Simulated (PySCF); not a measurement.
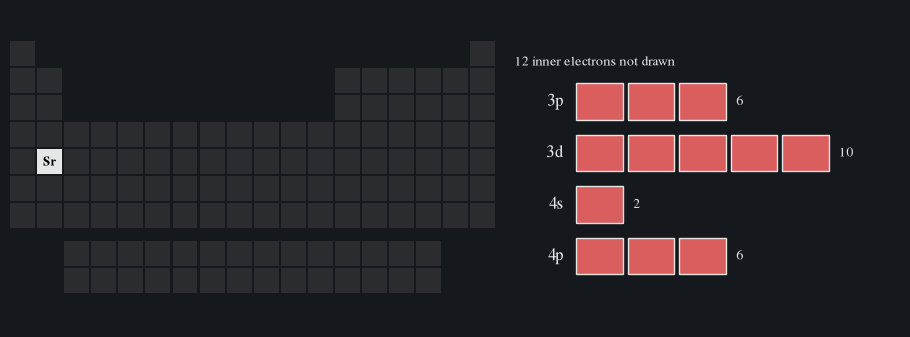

*Left, the place of strontium in the periodic table; right, the outer shells of the nominal configuration: a box for each of the 2l + 1 orbitals, shaded by the share of the shell that is filled, with the electron count at the right.*

**Atomic calculation, with input and output: Sr²⁺**

- system: Sr²⁺, configuration 1s2 2s2 2p6 3s2 3p6 3d10 4s2 4p6, multiplicity 1.
- method: unrestricted r2SCAN, dyall-av2z, non-relativistic, point nucleus (PySCF)

## Input
```python
from pyscf import gto, scf, dft, mp, cc
import basis_set_exchange as bse
mol = gto.M(atom="Sr 0 0 0", charge=2, spin=0, symmetry="D2h",
            basis=gto.basis.parse(bse.get_basis("dyall-av2z", elements=["Sr"], fmt="nwchem")))
mf = dft.UKS(mol, xc="R2SCAN")
mf.irrep_nelec = {'Ag': (6, 6), 'B1g': (1, 1), 'B2g': (1, 1), 'B3g': (1, 1), 'B1u': (3, 3), 'B2u': (3, 3), 'B3u': (3, 3)}
mf.kernel()
```

The script is an equivalent of what the driver set up; the driver started from orbitals of its own, so the log can be shorter than this script's would be, and it computed the properties (radii, ⟨L²⟩, response) afterwards. It held the occupations shell by shell, which the script's counts by irreducible representation don't always enforce.

Hardware: 1 CPU thread, shared host.

## Log (extracts)
```
damping factor = 0
level_shift factor = 0
DIIS = <class 'pyscf.scf.diis.CDIIS'>
diis_start_cycle = 1
diis_space = 10
diis_damp = 0
SCF conv_tol = 1e-09
SCF conv_tol_grad = None
number electrons alpha = 18  beta = 18
XC functionals = R2SCAN
    J. W. Furness, A. D. Kaplan, J. Ning, J. P. Perdew, and J. Sun.,  J. Phys. Chem. Lett. 11, 8208-8215 (2020)
    J. W. Furness, A. D. Kaplan, J. Ning, J. P. Perdew, and J. Sun.,  J. Phys. Chem. Lett. 11, 9248-9248 (2020)
    J. W. Furness, A. D. Kaplan, J. Ning, J. P. Perdew, and J. Sun.,  J. Phys. Chem. Lett. 11, 8208-8215 (2020)
    J. W. Furness, A. D. Kaplan, J. Ning, J. P. Perdew, and J. Sun.,  J. Phys. Chem. Lett. 11, 9248-9248 (2020)
cycle= 1 E= -3132.75165815713  delta_E= -0.0133  |g|= 0.0386  |ddm|= 0.0872
cycle= 2 E= -3132.75170690624  delta_E= -4.87e-05  |g|= 0.0256  |ddm|= 0.0137
cycle= 3 E= -3132.75173504116  delta_E= -2.81e-05  |g|= 0.00246  |ddm|= 0.00347
cycle= 4 E= -3132.75173549164  delta_E= -4.5e-07  |g|= 0.000388  |ddm|= 0.00139
cycle= 5 E= -3132.75173551254  delta_E= -2.09e-08  |g|= 4.79e-05  |ddm|= 0.000271
cycle= 6 E= -3132.75173551281  delta_E= -2.61e-10  |g|= 4.45e-07  |ddm|= 2.72e-05
converged SCF energy = -3132.75173551281  <S^2> = -1.0658141e-14  2S+1 = 1
```

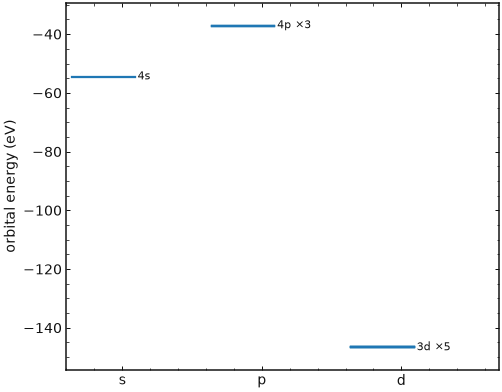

*Orbital energies of the mean field, from the top down to −146.6 eV, by angular momentum; ×n counts the orbitals under one label.*

The highest filled orbital is 4p at −37.1 eV, the lowest empty one d at −12.6 eV.

## Results in brief

```
      quantity                    value
       outcome                converged
  total energy       −3132.7517 hartree
kinetic energy        3131.1328 hartree
SCF iterations                        6
      CPU time  6.8 s (integrals apart)
```

## Remarks

Relativity is left out, which matters for an atom this heavy.
